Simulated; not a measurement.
# Band structures of WS₂ and WTe₂

WS₂ and WTe₂ in single layers of one structure, both calculated with the PBEsol functional. They differ in one element alone, S and Te, which stand in one column of the periodic table. Each panel has its zero at its own valence-band top.

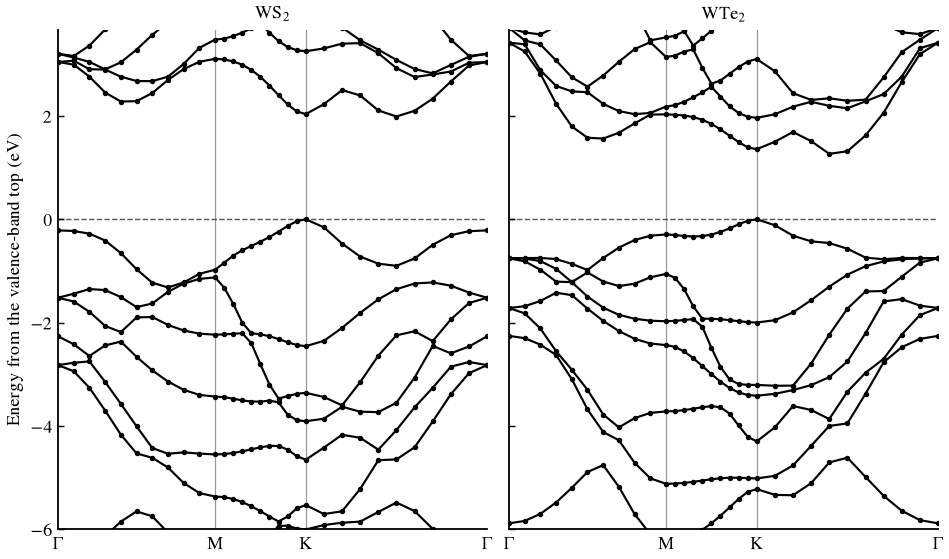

| compound | a (Å) | gap on the path (eV) | kind | valence top | conduction bottom |
| --- | --- | --- | --- | --- | --- |
| WS₂ | 3.12 | 1.99 | indirect | K | between K and Γ (about 50 % of the way from K) |
| WTe₂ | 3.45 | 1.27 | indirect | K | between K and Γ (about 40 % of the way from K) |

From WS₂ to WTe₂ the gap falls, from 1.99 to 1.27 eV. Both gaps are indirect on this path. Spin–orbit coupling is left out, which matters most for the heaviest of them.

Wall times of the underlying runs (SCF and bands, PBEsol, 3 atoms, cutoff 420 eV), all on 1 × NVIDIA H100 80GB HBM3 (shared by up to 6 runs) with 3 threads of AMD EPYC 7R13 (Zen 3), shared host:

| formula | k-mesh | wall time |
| --- | --- | --- |
| WS2 | 9×9×1 | 4.7 s |
| Te2W | 6×6×1 | 6.1 s |
